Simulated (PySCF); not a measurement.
**NMR shielding calculation, with input and output: C$_{5}$H$_{9}$FO**

- system: C$_{5}$H$_{9}$FO
- method: GIAO PBE0/pcSseg-1 NMR shielding, non-relativistic, IEF-PCM water (PySCF 2.14.0)

The geometry comes from this level: PBE0-D3(BJ)/def2-SVP. Figures and captions count atoms from 1; the log counts them from 0 in places.

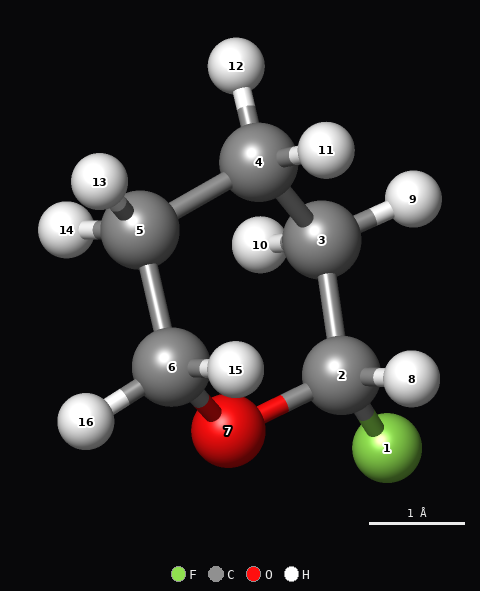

Figure 1. The structure (ball-and-stick view, seen at a tilt; atoms are numbered from 1 in the order of the input). Bond lengths as drawn: C–C 1.51 to 1.53 Å, C–F 1.36 Å, C–H 1.10 to 1.11 Å and C–O 1.39 to 1.41 Å.

### The input
```
{"job": {"xc": "PBE0", "basis": "pcSseg-1", "solvent": "water", "kind": "nmr", "pop": false}, "charge": 0, "multiplicity": 1}
F     -2.436603     0.757791    -1.093090
C     -1.340208     0.608404    -0.310576
C     -1.050405    -0.860486    -0.084555
C      0.258000    -1.018674     0.683972
C      1.367673    -0.229876    -0.002918
C      0.912418     1.199954    -0.249453
O     -0.296062     1.238092    -0.971099
H     -1.539234     1.124431     0.655587
H     -1.895528    -1.326797     0.444859
H     -0.977006    -1.328710    -1.080258
H      0.125141    -0.640115     1.713955
H      0.525378    -2.082450     0.777674
H      2.289921    -0.230093     0.600104
H      1.611343    -0.695359    -0.972652
H      0.791423     1.728788     0.719831
H      1.646147     1.764043    -0.842793
```

The first line tells a small driver script what to run in PySCF; the rest is the geometry in Å.

Hardware: 1 CPU thread, shared host.

Run as:
```bash
OMP_NUM_THREADS=1 python <driver script> task.json out
```

### Log
```
coarse grid: 13184 points
cycle   1  E = -370.4288864059  dE =  9.345e-01  |g| = 6.937e-01  |ddm| = 3.401e+00
cycle   2  E = -370.3730133575  dE =  5.587e-02  |g| = 9.212e-01  |ddm| = 1.027e+00
cycle   3  E = -370.5135047990  dE = -1.405e-01  |g| = 6.755e-02  |ddm| = 6.291e-01
cycle   4  E = -370.5141834086  dE = -6.786e-04  |g| = 3.406e-02  |ddm| = 6.697e-02
cycle   5  E = -370.5144286805  dE = -2.453e-04  |g| = 5.531e-03  |ddm| = 2.760e-02
cycle   6  E = -370.5144331987  dE = -4.518e-06  |g| = 2.234e-03  |ddm| = 4.601e-03
final grid: 127200 points
cycle   7  E = -370.5746577946  dE = -3.885e-05  |g| = 1.167e-02  |ddm| = 3.075e-02
cycle   8  E = -370.5746327741  dE =  2.502e-05  |g| = 1.676e-02  |ddm| = 1.769e-02
cycle   9  E = -370.5746829149  dE = -5.014e-05  |g| = 8.516e-04  |ddm| = 1.067e-02
cycle  10  E = -370.5746830617  dE = -1.468e-07  |g| = 2.417e-04  |ddm| = 8.988e-04
cycle  11  E = -370.5746830741  dE = -1.242e-08  |g| = 6.450e-05  |ddm| = 2.474e-04
cycle  12  E = -370.5746830747  dE = -6.063e-10  |g| = 2.459e-05  |ddm| = 5.414e-05
```

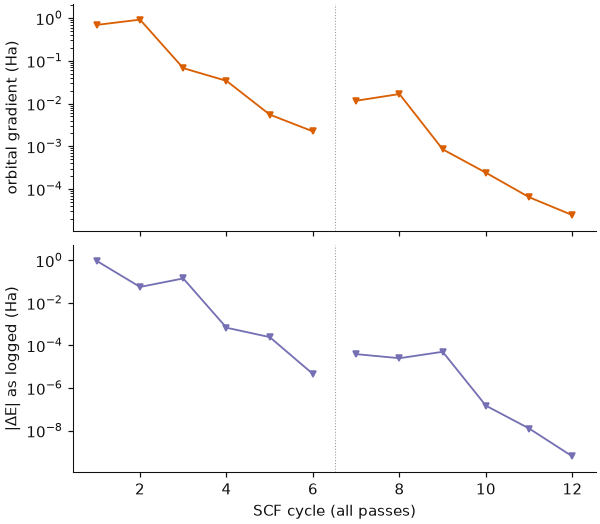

Figure 2. Convergence of the self-consistent field: orbital gradient and size of the energy change against the SCF cycle. The dotted line marks the change from a coarse to the final integration grid. The first 6 cycles use a coarse grid, the final grid takes over at cycle 7, and the field converges after 12 cycles in all.

```
converged SCF energy = -370.5746830747

GIAO shielding tensors (ppm)
atom      isotropic    diamagn.    paramagn.     s11        s22        s33       span
  0 F      332.672     471.062    -138.390    258.064    362.132    377.818    119.754
  1 C       72.687     241.742    -169.055     55.419     67.327     95.314     39.895
  2 C      151.264     249.383     -98.119    143.838    147.946    162.007     18.169
  3 C      161.340     247.535     -86.196    155.391    158.309    170.319     14.928
  4 C      158.138     248.375     -90.237    149.961    157.533    166.921     16.960
  5 C      117.085     244.787    -127.703     86.880    110.280    154.094     67.214
  6 O      251.327     399.132    -147.805    226.083    227.055    300.843     74.761
  7 H       26.083      28.988      -2.905     23.356     25.258     29.635      6.280
  8 H       29.502      29.225       0.277     25.280     27.798     35.427     10.147
  9 H       29.964      30.125      -0.160     26.728     28.491     34.674      7.946
 10 H       29.763      30.494      -0.731     25.998     27.859     35.432      9.434
 11 H       29.489      29.411       0.079     24.593     27.087     36.789     12.197
 12 H       29.996      29.335       0.661     25.823     27.249     36.915     11.092
 13 H       29.834      30.218      -0.384     26.169     27.657     35.676      9.506
 14 H       27.666      29.362      -1.696     22.798     27.094     33.107     10.310
 15 H       27.160      28.141      -0.981     22.252     26.354     32.873     10.621
```

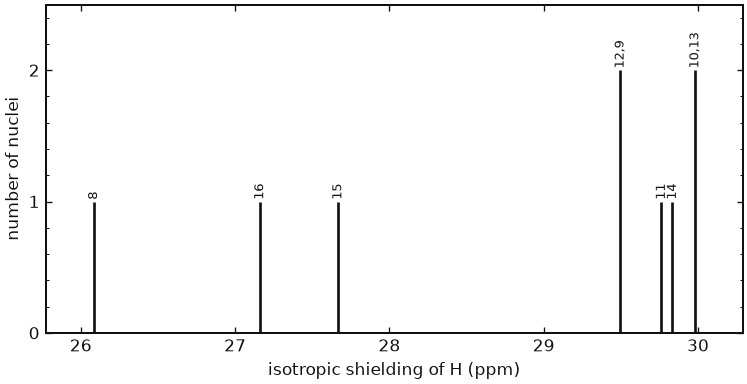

Figure 3. Isotropic shieldings of the hydrogen nuclei in this fixed geometry, labelled by atom number; shielding grows to the right, so chemical shift grows to the left. The least shielded is H8 (26.1 ppm), the most shielded H13 (30.0 ppm).

### Key numbers

| quantity | value |
| --- | --- |
| outcome | converged |
| total energy | −370.574683 hartree |
| HOMO | −7.49 eV |
| LUMO | 1.69 eV |
| dipole moment | 3.90 D |
| isotropic shielding, F | 332.7 ppm |
| isotropic shielding, C | 72.7 to 161.3 ppm |
| isotropic shielding, O | 251.3 ppm |
| isotropic shielding, H | 26.1 to 30.0 ppm |
| wall time | 20 s |
| peak memory | 1 GiB |

Hardware used: one thread of Arm Neoverse V2. The machine was shared with other jobs.
